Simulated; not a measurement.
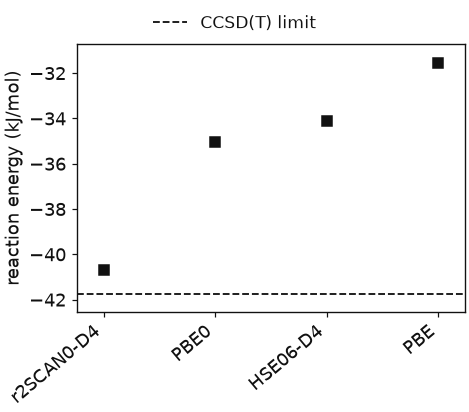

Electronic reaction energy of Si₃H₆S ([SiH3][SiH]1[SiH2]S1) + C₂H₆S (CCS) → C₂H₈SSi (CCS[SiH3]) + Si₂H₄S ([SiH2]1[SiH2]S1) (SMILES in brackets) at several levels (functionals in def2-TZVPP unless a basis is named), isolated molecules at PBE0-D4 triple-zeta geometries, minima by their frequencies, no zero-point or thermal terms. The line is frozen-core CCSD(T) at the basis limit (MP2 extrapolated from triple and quadruple zeta, plus CCSD(T) less MP2 in a smaller set). No dispersion term is added to PBE0 and PBE.

### What range do the values span, the line included?

From −41.7 kJ/mol (CCSD(T) limit) to −31.5 kJ/mol (PBE).

### Which level comes closest to the line (CCSD(T) limit), and which misses most?

Closest r2SCAN0-D4 (−40.7 kJ/mol), against −41.7 kJ/mol; farthest PBE (−31.5 kJ/mol).

Known limits of this run: one conformer of each flexible molecule.
